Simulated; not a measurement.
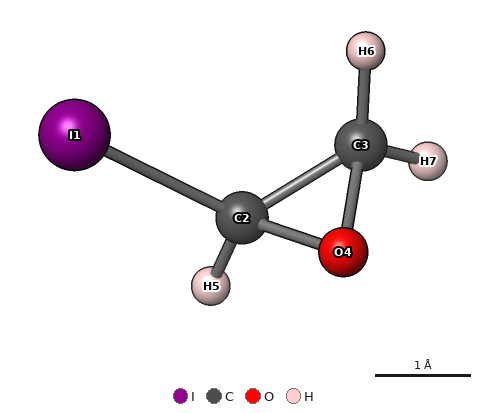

This is the input geometry for a relaxation of C2H3IO. Style: ball-and-stick. Shown at a tilt.

The start comes from PBE-D4/def2-SVP.

Theory: RKS PBE0-D4/def2-TZVP.

Input file:
```yaml
crystal:
  periodic: [false, false, false]
  atoms:
    - {symbol: I, position_ang: [-2.455811, -0.141374, 0.123080]}
    - {symbol: C, position_ang: [-0.380326, 0.052251, -0.524319]}
    - {symbol: C, position_ang: [0.707132, 0.025278, 0.463089]}
    - {symbol: O, position_ang: [0.436258, -1.065567, -0.447876]}
    - {symbol: H, position_ang: [-0.351808, 0.650700, -1.452439]}
    - {symbol: H, position_ang: [0.459225, -0.166088, 1.522811]}
    - {symbol: H, position_ang: [1.646530, 0.576701, 0.269953]}
basis:
  gaussian: {orbitals: def2-TZVP}
hamiltonian: {xc: pbe0, dispersion: d4}
relax: {f_tol: 0.005, max_steps: 150}
```

Predict the outcome.

Answer. Over 6 geometry steps the energy falls by 4.92 kJ/mol. Largest force component: 0.66 eV/Å at the start, 0.0031 eV/Å at the end. The atom that moves furthest after the best rigid fit is I1 (0.049 Å). By element the largest moves are I 0.049 Å, H 0.035 Å, O 0.017 Å, C 0.014 Å. Some distances before and after: I1–C2 2.183 → 2.125 Å, C2–H5 1.105 → 1.085 Å, C3–H6 1.105 → 1.085 Å, C3–O4 1.447 → 1.430 Å.

History of the run:

```
step  E − E(0), kJ/mol  largest force component, eV/Å
   0              0.00                         0.6641
   1             -4.24                         0.2612
   2             -4.86                         0.1124
   3             -4.90                         0.0514
   4             -4.91                         0.0202
   5             -4.91                         0.0076
   6             -4.92                         0.0031
```

The structure at the end:

```xyz
7

I    -2.4073   -0.1413    0.1159
C    -0.3872    0.0584   -0.5132
C     0.6943    0.0264    0.4569
O     0.4270   -1.0579   -0.4362
H    -0.3367    0.6425   -1.4258
H     0.4573   -0.1664    1.4984
H     1.6137    0.5702    0.2582
```

A run of the PBE0-D4/def2-TZVP relaxation behind this (7 atoms in its input) took 31 s (wall time) on 2 threads of Arm Neoverse V1. Launch command: `dft run in.yaml --threads 2 --pin off --events-out ev --progress --plain --max-ram 4352MiB`. The host was shared with other jobs. The program was a development build.
